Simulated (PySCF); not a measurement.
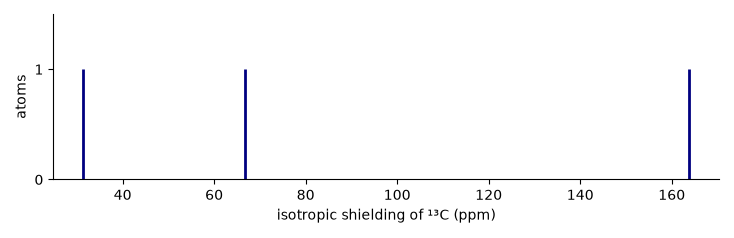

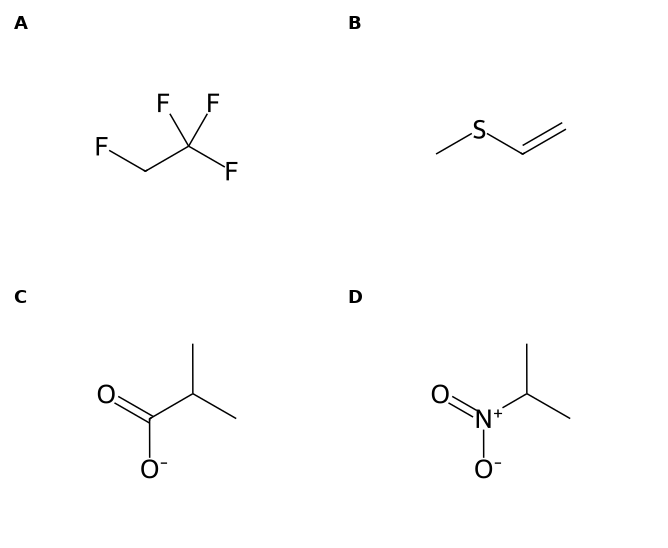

The sticks are computed shieldings of one of the molecules, for one fixed geometry (PBE0-D3(BJ)/def2-SVP) without averaging over rotations. Low shielding means a high chemical shift. Method: GIAO PBE0/pcSseg-2 NMR shielding, non-relativistic, gas phase (PySCF 2.14.0).

### Match the spectrum to a structure.

B, `C=CSC`. Its 3 C atoms give lines at 31.4, 66.8, 163.7 ppm.

Cost: 4 timed runs behind this (PBE0/pcSseg-2 NMR shielding; inputs of 8 to 13 atoms) took 15 to 47 s of wall time each, on one thread of Arm Neoverse V1 or Arm Neoverse V2. The hosts were shared, so the times are rough.
